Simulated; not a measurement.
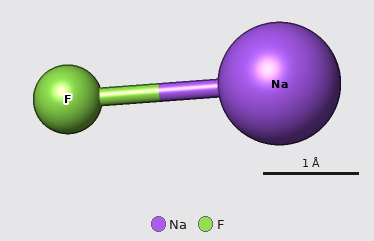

*The starting structure (ball-and-stick view, seen at a tilt). Sticks mark near contacts.*

**Geometry relaxation, with input and output: NaF**

The run: geometry relaxation of NaF. Method and program: RHF-CCSD(T), frozen core/def2-TZVPD.

### Log
```
The last accepted step is kept in [file] (removed where the run ends without a failure and the disk answers)
Engine: dft, aarch64-unknown-linux-gnu
Functional definition: HF
  exchange = exact_x
  correlation = 0
613 factors; integrals over basis functions are off by at most 3.8e-4 eV
mean field evaluation 1: about -7109.2513 eV, gradient 4.0e1 eV
mean field evaluation 2: about -7109.2513 eV, gradient 4.0e1 eV
mean field evaluation 4: about -7111.8807 eV, gradient 1.2e0 eV
mean field evaluation 8: about -7111.8837 eV, gradient 5.4e-4 eV
mean field evaluation 16: about -7111.8837 eV, gradient 2.5e-6 eV
mean field -7111.88367722 eV, -261.3569045298 hartree, gradient 2.5e-6 eV, S^2 0.000000; 0 other end points of the search recorded, 0 dependent functions left out
2 core orbitals not correlated: weight in the atoms' cores, before any rotation towards them, 1.000 or more for the frozen orbitals, at most 0.000 for the correlated occupied ones
reference -7111.88367722 eV, -261.3569045298 hartree; 8, 8 occupied and 65, 65 virtual orbitals, 613 factors
second order -12.12641926 eV of doubles, -0.00000000 eV of singles
cycle   1  -11.86929761 eV  change    2.6e-1 eV  update   9.1e-2
cycle   2  -12.08437267 eV  change   -2.2e-1 eV  update   3.7e-2
cycle   3  -12.14061301 eV  change   -5.6e-2 eV  update   1.7e-2
cycle   4  -12.14555327 eV  change   -4.9e-3 eV  update   7.3e-3
cycle   5  -12.13920111 eV  change    6.4e-3 eV  update   3.6e-3
cycle   6  -12.13802345 eV  change    1.2e-3 eV  update   1.5e-3
cycle   7  -12.13856405 eV  change   -5.4e-4 eV  update   7.5e-4
cycle   8  -12.13872828 eV  change   -1.6e-4 eV  update   3.3e-4
cycle   9  -12.13868036 eV  change    4.8e-5 eV  update   1.3e-4
cycle  10  -12.13870098 eV  change   -2.1e-5 eV  update   5.4e-5
cycle  11  -12.13872724 eV  change   -2.6e-5 eV  update   2.3e-5
cycle  12  -12.13870237 eV  change    2.5e-5 eV  update   1.3e-5
cycle  13  -12.13870000 eV  change    2.4e-6 eV  update   4.7e-6
perturbative tasks: 0 of 200
perturbative tasks: 32 of 200
perturbative tasks: 64 of 200
perturbative tasks: 96 of 200
perturbative tasks: 128 of 200
perturbative tasks: 160 of 200
perturbative tasks: 192 of 200
perturbative correction -0.30110166 eV, -0.0110652819 hartree
the calculation of the forces begins
relax step   1: F+E_penalty+E_count = -7124.32347888 eV  Δ(F+E_penalty+E_count) = +0.000e0 eV  max|allowed force component| = 1.693e0 eV/Å  Δτ_max = 0.0000 Å  (45 SCF iters, accepted)
these checks for a lower state are left out or cut short: starts, cluster_reference, orbital_swaps, neighbouring_geometries, increment
613 factors; integrals over basis functions are off by at most 5.8e-4 eV
mean field -7112.23970612 eV, -261.3699883508 hartree, gradient 1.0e-6 eV, S^2 0.000000; 0 other end points of the search recorded, 0 dependent functions left out
2 core orbitals not correlated: weight in the atoms' cores, before any rotation towards them, 1.000 or more for the frozen orbitals, at most 0.000 for the correlated occupied ones
reference -7112.23970612 eV, -261.3699883508 hartree; 8, 8 occupied and 65, 65 virtual orbitals, 613 factors
second order -12.08349340 eV of doubles, -0.00000000 eV of singles
cycle   1  -11.86552062 eV  change    2.2e-1 eV  update   8.4e-2
cycle   2  -12.06860857 eV  change   -2.0e-1 eV  update   3.1e-2
cycle   3  -12.12159091 eV  change   -5.3e-2 eV  update   1.5e-2
cycle   4  -12.12378577 eV  change   -2.2e-3 eV  update   5.9e-3
cycle   5  -12.11879382 eV  change    5.0e-3 eV  update   2.8e-3
cycle   6  -12.11801559 eV  change    7.8e-4 eV  update   1.2e-3
cycle   7  -12.11843013 eV  change   -4.1e-4 eV  update   5.3e-4
cycle   8  -12.11851344 eV  change   -8.3e-5 eV  update   2.4e-4
cycle   9  -12.11846767 eV  change    4.6e-5 eV  update   8.5e-5
cycle  10  -12.11849789 eV  change   -3.0e-5 eV  update   3.7e-5
cycle  11  -12.11850145 eV  change   -3.6e-6 eV  update   1.6e-5
cycle  12  -12.11848608 eV  change    1.5e-5 eV  update   7.8e-6
perturbative tasks: 0 of 200
perturbative tasks: 32 of 200
perturbative tasks: 64 of 200
perturbative tasks: 96 of 200
perturbative tasks: 128 of 200
perturbative tasks: 160 of 200
perturbative tasks: 192 of 200
perturbative correction -0.29074487 eV, -0.0106846767 hartree
the calculation of the forces begins
relax step   2: F+E_penalty+E_count = -7124.64893707 eV  Δ(F+E_penalty+E_count) = -3.255e-1 eV  max|allowed force component| = 6.863e-1 eV/Å  Δτ_max = 0.1249 Å  (35 SCF iters, accepted)
these checks for a lower state are left out or cut short: starts, cluster_reference, orbital_swaps, neighbouring_geometries, increment
613 factors; integrals over basis functions are off by at most 5.9e-4 eV
mean field evaluation 32: about -7112.2672 eV, gradient 5.9e-7 eV
mean field -7112.26715280 eV, -261.3709969977 hartree, gradient 6.3e-6 eV, S^2 0.000000; 0 other end points of the search recorded, 0 dependent functions left out
2 core orbitals not correlated: weight in the atoms' cores, before any rotation towards them, 1.000 or more for the frozen orbitals, at most 0.000 for the correlated occupied ones
reference -7112.26715280 eV, -261.3709969977 hartree; 8, 8 occupied and 65, 65 virtual orbitals, 613 factors
second order -12.07560788 eV of doubles, -0.00000000 eV of singles
cycle   1  -11.86502442 eV  change    2.1e-1 eV  update   8.3e-2
cycle   2  -12.06598254 eV  change   -2.0e-1 eV  update   3.1e-2
cycle   3  -12.11830292 eV  change   -5.2e-2 eV  update   1.5e-2
cycle   4  -12.12012993 eV  change   -1.8e-3 eV  update   5.8e-3
cycle   5  -12.11534344 eV  change    4.8e-3 eV  update   2.7e-3
cycle   6  -12.11461797 eV  change    7.3e-4 eV  update   1.1e-3
cycle   7  -12.11501633 eV  change   -4.0e-4 eV  update   5.0e-4
cycle   8  -12.11509074 eV  change   -7.4e-5 eV  update   2.3e-4
cycle   9  -12.11504593 eV  change    4.5e-5 eV  update   8.0e-5
cycle  10  -12.11507697 eV  change   -3.1e-5 eV  update   3.5e-5
cycle  11  -12.11507805 eV  change   -1.1e-6 eV  update   1.5e-5
cycle  12  -12.11506396 eV  change    1.4e-5 eV  update   7.2e-6
perturbative tasks: 0 of 200
perturbative tasks: 32 of 200
perturbative tasks: 64 of 200
perturbative tasks: 96 of 200
perturbative tasks: 128 of 200
perturbative tasks: 160 of 200
perturbative tasks: 192 of 200
perturbative correction -0.28892134 eV, -0.0106176635 hartree
the calculation of the forces begins
relax step   3: F+E_penalty+E_count = -7124.67113811 eV  Δ(F+E_penalty+E_count) = -2.220e-2 eV  max|allowed force component| = 3.351e-1 eV/Å  Δτ_max = 0.0215 Å  (32 SCF iters, accepted)
these checks for a lower state are left out or cut short: starts, cluster_reference, orbital_swaps, neighbouring_geometries, increment
613 factors; integrals over basis functions are off by at most 5.8e-4 eV
mean field -7112.27739410 eV, -261.3713733584 hartree, gradient 6.0e-6 eV, S^2 0.000000; 0 other end points of the search recorded, 0 dependent functions left out
2 core orbitals not correlated: weight in the atoms' cores, before any rotation towards them, 1.000 or more for the frozen orbitals, at most 0.000 for the correlated occupied ones
reference -7112.27739410 eV, -261.3713733584 hartree; 8, 8 occupied and 65, 65 virtual orbitals, 613 factors
second order -12.06868440 eV of doubles, -0.00000000 eV of singles
cycle   1  -11.86472625 eV  change    2.0e-1 eV  update   8.2e-2
cycle   2  -12.06380588 eV  change   -2.0e-1 eV  update   3.0e-2
cycle   3  -12.11552072 eV  change   -5.2e-2 eV  update   1.4e-2
cycle   4  -12.11705090 eV  change   -1.5e-3 eV  update   5.6e-3
cycle   5  -12.11243559 eV  change    4.6e-3 eV  update   2.7e-3
cycle   6  -12.11175159 eV  change    6.8e-4 eV  update   1.1e-3
cycle   7  -12.11213807 eV  change   -3.9e-4 eV  update   4.8e-4
cycle   8  -12.11220633 eV  change   -6.8e-5 eV  update   2.2e-4
cycle   9  -12.11216202 eV  change    4.4e-5 eV  update   7.6e-5
cycle  10  -12.11219360 eV  change   -3.2e-5 eV  update   3.4e-5
cycle  11  -12.11219273 eV  change    8.7e-7 eV  update   1.4e-5
cycle  12  -12.11217959 eV  change    1.3e-5 eV  update   6.8e-6
perturbative tasks: 0 of 200
perturbative tasks: 32 of 200
perturbative tasks: 64 of 200
perturbative tasks: 96 of 200
perturbative tasks: 128 of 200
perturbative tasks: 160 of 200
perturbative tasks: 192 of 200
perturbative correction -0.28731057 eV, -0.0105584689 hartree
the calculation of the forces begins
relax step   4: F+E_penalty+E_count = -7124.67688426 eV  Δ(F+E_penalty+E_count) = -5.746e-3 eV  max|allowed force component| = 4.314e-2 eV/Å  Δτ_max = 0.0189 Å  (33 SCF iters, accepted)
these checks for a lower state are left out or cut short: starts, cluster_reference, orbital_swaps, neighbouring_geometries, increment
613 factors; integrals over basis functions are off by at most 5.8e-4 eV
mean field -7112.27699617 eV, -261.3713587346 hartree, gradient 3.0e-6 eV, S^2 0.000000; 0 other end points of the search recorded, 0 dependent functions left out
2 core orbitals not correlated: weight in the atoms' cores, before any rotation towards them, 1.000 or more for the frozen orbitals, at most 0.000 for the correlated occupied ones
reference -7112.27699617 eV, -261.3713587346 hartree; 8, 8 occupied and 65, 65 virtual orbitals, 613 factors
second order -12.06943711 eV of doubles, -0.00000000 eV of singles
cycle   1  -11.86475139 eV  change    2.0e-1 eV  update   8.2e-2
cycle   2  -12.06403581 eV  change   -2.0e-1 eV  update   3.0e-2
cycle   3  -12.11581820 eV  change   -5.2e-2 eV  update   1.4e-2
cycle   4  -12.11737968 eV  change   -1.6e-3 eV  update   5.6e-3
cycle   5  -12.11274589 eV  change    4.6e-3 eV  update   2.7e-3
cycle   6  -12.11205778 eV  change    6.9e-4 eV  update   1.1e-3
cycle   7  -12.11244528 eV  change   -3.9e-4 eV  update   4.9e-4
cycle   8  -12.11251404 eV  change   -6.9e-5 eV  update   2.2e-4
cycle   9  -12.11246954 eV  change    4.5e-5 eV  update   7.7e-5
cycle  10  -12.11250119 eV  change   -3.2e-5 eV  update   3.4e-5
cycle  11  -12.11250068 eV  change    5.0e-7 eV  update   1.4e-5
cycle  12  -12.11248747 eV  change    1.3e-5 eV  update   6.8e-6
perturbative tasks: 0 of 200
perturbative tasks: 32 of 200
perturbative tasks: 64 of 200
perturbative tasks: 96 of 200
perturbative tasks: 128 of 200
perturbative tasks: 160 of 200
perturbative tasks: 192 of 200
perturbative correction -0.28748642 eV, -0.0105649310 hartree
the calculation of the forces begins
relax step   5: F+E_penalty+E_count = -7124.67697005 eV  Δ(F+E_penalty+E_count) = -8.579e-5 eV  max|allowed force component| = 1.653e-3 eV/Å  Δτ_max = 0.0021 Å  (30 SCF iters, accepted)
613 factors; integrals over basis functions are off by at most 5.8e-4 eV
mean field evaluation 64: about -7112.2770 eV, gradient 2.4e-6 eV
mean field -7112.27699617 eV, -261.3713587346 hartree, gradient 3.0e-6 eV, S^2 0.000000; 1 other end points of the search recorded, 0 dependent functions left out
2 core orbitals not correlated: weight in the atoms' cores, before any rotation towards them, 1.000 or more for the frozen orbitals, at most 0.000 for the correlated occupied ones
reference -7112.27699617 eV, -261.3713587346 hartree; 8, 8 occupied and 65, 65 virtual orbitals, 613 factors
second order -12.06943711 eV of doubles, -0.00000000 eV of singles
cycle   1  -11.86475139 eV  change    2.0e-1 eV  update   8.2e-2
cycle   2  -12.06403581 eV  change   -2.0e-1 eV  update   3.0e-2
cycle   3  -12.11581820 eV  change   -5.2e-2 eV  update   1.4e-2
cycle   4  -12.11737968 eV  change   -1.6e-3 eV  update   5.6e-3
cycle   5  -12.11274589 eV  change    4.6e-3 eV  update   2.7e-3
cycle   6  -12.11205778 eV  change    6.9e-4 eV  update   1.1e-3
cycle   7  -12.11244528 eV  change   -3.9e-4 eV  update   4.9e-4
cycle   8  -12.11251404 eV  change   -6.9e-5 eV  update   2.2e-4
cycle   9  -12.11246954 eV  change    4.5e-5 eV  update   7.7e-5
cycle  10  -12.11250120 eV  change   -3.2e-5 eV  update   3.4e-5
cycle  11  -12.11250069 eV  change    5.1e-7 eV  update   1.4e-5
cycle  12  -12.11248746 eV  change    1.3e-5 eV  update   6.8e-6
```

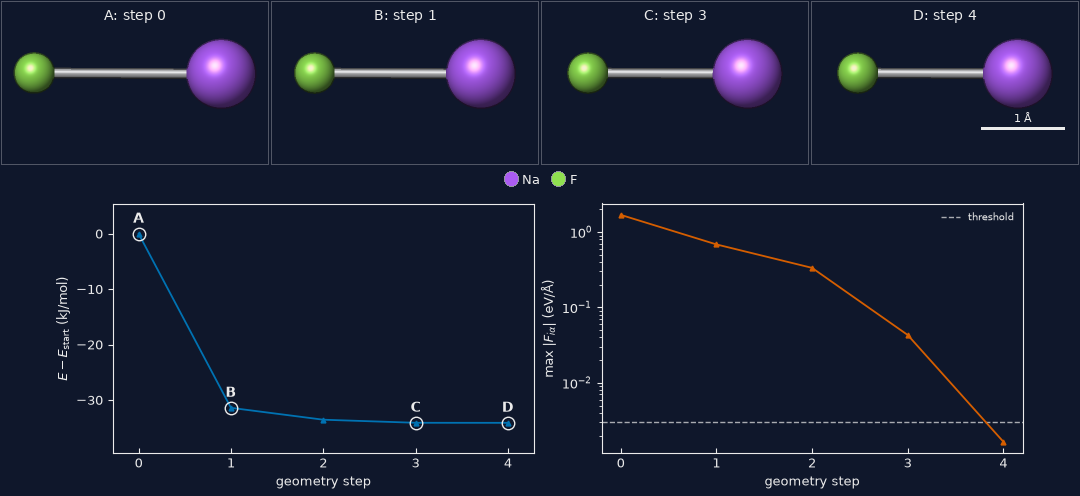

*Frames of the relaxation (ball-and-stick view, seen at a tilt) above the curves, on which the letters mark them (the first geometry is step 0 here and step 1 in the log).*

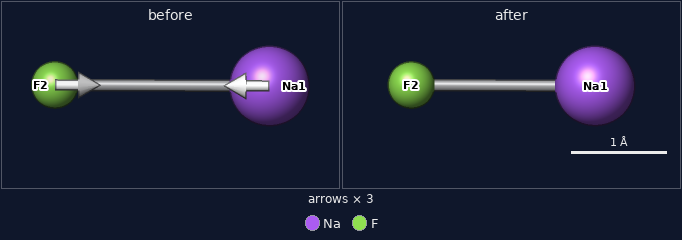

*Before (left) and after (right) the relaxation, at one scale (ball-and-stick view, seen at a tilt). The white arrows give the displacements, magnified 3 times.*

The largest moves after the best rigid fit, 0.16 Å, are those of Na1 and F2. By element the largest moves are Na 0.16 Å, F 0.16 Å. Distances before and after: Na1–F2 2.260 → 1.934 Å. Over 4 geometry steps the energy falls by 34.1 kJ/mol. The largest force component goes from 1.7 to 0.0017 eV/Å. (Atoms are counted from 1 in the order of the input.)

```
perturbative tasks: 0 of 200
perturbative tasks: 32 of 200
perturbative tasks: 64 of 200
perturbative tasks: 96 of 200
perturbative tasks: 128 of 200
perturbative tasks: 160 of 200
perturbative tasks: 192 of 200
perturbative correction -0.28748642 eV, -0.0105649310 hartree
the calculation of the forces begins
Total energy: -7124.67697004 eV, -261.8270493696 hartree
Atom 0 at     0.163184    -0.000000     0.000000 Å, force     0.001653    -0.000000     0.000000 eV/Å
Atom 1 at     2.096816     0.000000    -0.000000 Å, force    -0.001653    -0.000000    -0.000000 eV/Å
Dipole moment:    -1.705985    -0.000000     0.000000 e Å
```

### Trajectory as extended XYZ (Å, eV, eV/Å), 5 frames, from step=1 to step=5
```
2
Properties=species:S:1:pos:R:3:forces:R:3 step=1 energy=-7124.32348
Na    0.0000    0.0000    0.0000    1.6928   0.0000   0.0000
F     2.2600    0.0000    0.0000   -1.6928   0.0000   0.0000
2
Properties=species:S:1:pos:R:3:forces:R:3 step=2 energy=-7124.64894
Na    0.1249    0.0000    0.0000    0.6863   0.0000   0.0000
F     2.1351    0.0000    0.0000   -0.6863   0.0000   0.0000
2
Properties=species:S:1:pos:R:3:forces:R:3 step=3 energy=-7124.67114
Na    0.1463    0.0000    0.0000    0.3351   0.0000   0.0000
F     2.1137    0.0000    0.0000   -0.3351   0.0000   0.0000
2
Properties=species:S:1:pos:R:3:forces:R:3 step=4 energy=-7124.67688
Na    0.1652    0.0000    0.0000   -0.0431   0.0000   0.0000
F     2.0948    0.0000    0.0000    0.0431   0.0000   0.0000
2
Properties=species:S:1:pos:R:3:forces:R:3 step=5 energy=-7124.67697
Na    0.1632    0.0000    0.0000    0.0017   0.0000   0.0000
F     2.0968    0.0000    0.0000   -0.0017   0.0000   0.0000
```

The run was set up as follows.

### The input
```yaml
crystal:
  periodic: [false, false, false]
  atoms:
    - { symbol: Na, position_ang: [0.0, 0.0, 0.0] }
    - { symbol: F, position_ang: [2.26, 0.0, 0.0] }
basis:
  gaussian: { orbitals: def2-TZVPD }
hamiltonian:
  xc: hf
output:
  forces: true
correlation:
  method: ccsd_t
relax:
  f_tol: 0.003
  max_steps: 120
```

Launched with:
```bash
dft run input.yaml --threads 1 --pin off --max-ram 2560MiB --backend cpu --events-out ev --progress --plain --runs-dir out
```

### Summary

```tsv
quantity	value
outcome	converged
total energy	−7124.6770 eV
mean-field energy	−7112.2770 eV
T1 diagnostic	0.014
largest force (length of the vector) at the end	0.002 eV/Å
hardware	1 thread of Arm Neoverse V2, 24 GiB of memory available, shared host
wall time	45 s
peak memory	0.28 GiB
```
